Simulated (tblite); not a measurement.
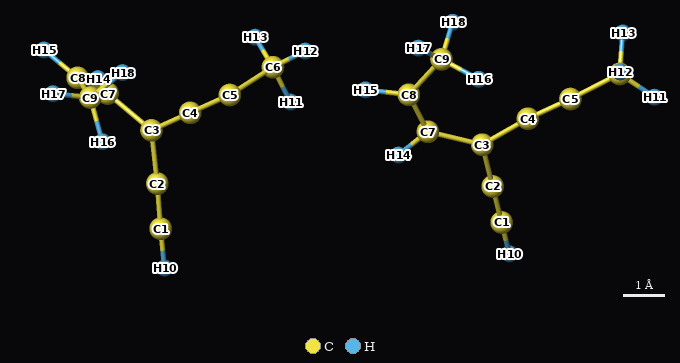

Two geometries of C9H9 (multiplicity 2), drawn at one scale. One is the start of a relaxation, the other its converged end. The picture is a ball-and-stick view, seen at a tilt.

Method: GFN2-xTB geometry optimisation, gas phase in tblite. 

Which one is relaxed?

The right one is the relaxed one. The atom that moves furthest after the best rigid fit is H14 (2.31 Å). Largest moves by element: H 2.31 Å, C 1.16 Å. Among the contacts that change: C4–C5 1.337 → 1.211 Å, C3–C4 1.297 → 1.396 Å, C5–C6 1.524 → 1.443 Å, C6–H11 1.128 → 1.090 Å. Bond angles that change, for instance: C4–C5–C6 109.4° → 177.1°, C3–C7–C8 116.9° → 128.4°, C3–C7–H14 124.1° → 114.1°. Groups turn about C3–C7 by about 60°. The energy falls by 2.304 eV in 154 geometry steps.

Time and hardware: the GFN2-xTB geometry optimisation behind this (18 atoms in its input) took 1.1 s (wall time) on one thread of Arm Neoverse V1, with a peak memory of 0.18 GiB. The host was shared with other jobs, which can slow a run.
